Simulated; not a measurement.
# Run report: GeHBrO, single-point calculation

The run: single-point calculation of GeHBrO. Method and program: HF/3-21G, RHF.

The geometry comes from this level: PBE0-D4/def2-TZVP.

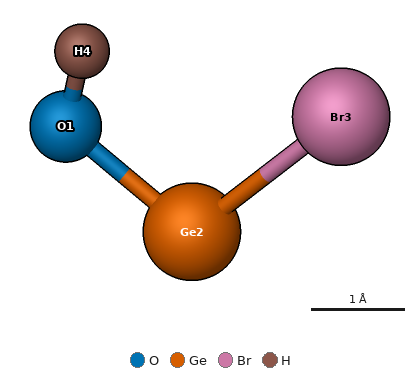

**Figure 1.** The structure as given in the input (ball-and-stick view, seen at a tilt; atoms are numbered from 1 in the order of the input). Sticks mark near contacts. Bond lengths as drawn: Br–Ge 2.38 Å, Ge–O 1.77 Å and H–O 0.96 Å.

### Input
```yaml
crystal:
  periodic: [false, false, false]
  atoms:
    - {symbol: O, position_ang: [-0.884800, 0.569300, -0.516300]}
    - {symbol: Ge, position_ang: [-0.674200, -0.628600, 0.771400]}
    - {symbol: Br, position_ang: [1.688500, -0.856600, 0.675300]}
    - {symbol: H, position_ang: [-0.074000, 0.855700, -0.950600]}
basis:
  gaussian: {orbitals: 3-21G-spherical.json}
output: {orbitals: {seedname: orbitals}}
accuracy: high
magnetization: {spin_polarized: false}
hamiltonian: {xc: hf}
```

Hardware: 1 thread of Arm Neoverse V1, 112 GiB of memory available, shared host.

Launch command:
```bash
dft run molecule.yaml --threads 1 --pin off --max-ram 2610MiB --events-out events.jsonl --progress --plain --runs-dir runs
```

### The program's output
```
Functional definition: HF
  name "HF"
  exchange = exact_x
  correlation = 0
858 factors; integrals over basis functions are off by at most 4.9e-9 eV
mean field evaluation 1: about -127904.4808 eV, gradient 3.2e1 eV
mean field evaluation 2: about -127904.6165 eV, gradient 3.3e1 eV
mean field evaluation 4: about -127906.7823 eV, gradient 1.7e0 eV
mean field evaluation 8: about -127906.8061 eV, gradient 2.0e-1 eV
mean field evaluation 16: about -127906.8065 eV, gradient 8.2e-8 eV
mean field -127906.80649215 eV, -4700.4884402390 hartree, gradient 8.2e-8 eV, S^2 0.000000; 0 other end points of the search recorded, 0 dependent functions left out
reference -127906.80649215 eV, -4700.4884402390 hartree; 38, 38 occupied and 17, 17 virtual orbitals, 858 factors
Total energy: -127906.80649215 eV, -4700.4884402390 hartree
```

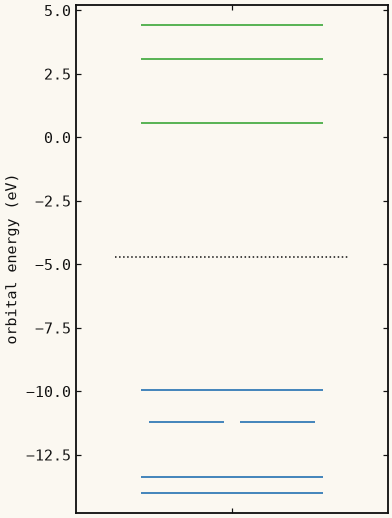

**Figure 2.** Orbital energies near the frontier; the dotted line parts filled from empty levels, and levels within 0.02 eV of each other stand side by side. Highest filled −9.96 eV, lowest empty 0.55 eV, 10.51 eV apart.

### Key numbers

| quantity | value |
| --- | --- |
| outcome | converged |
| total energy | −4700.488440 hartree |
| basis functions | 55 |
| SCF solution under orbital rotations | stable |
| HOMO | −9.96 eV |
| LUMO | 0.55 eV |
| wall time | 0.89 s |
| peak memory | 0.12 GiB |
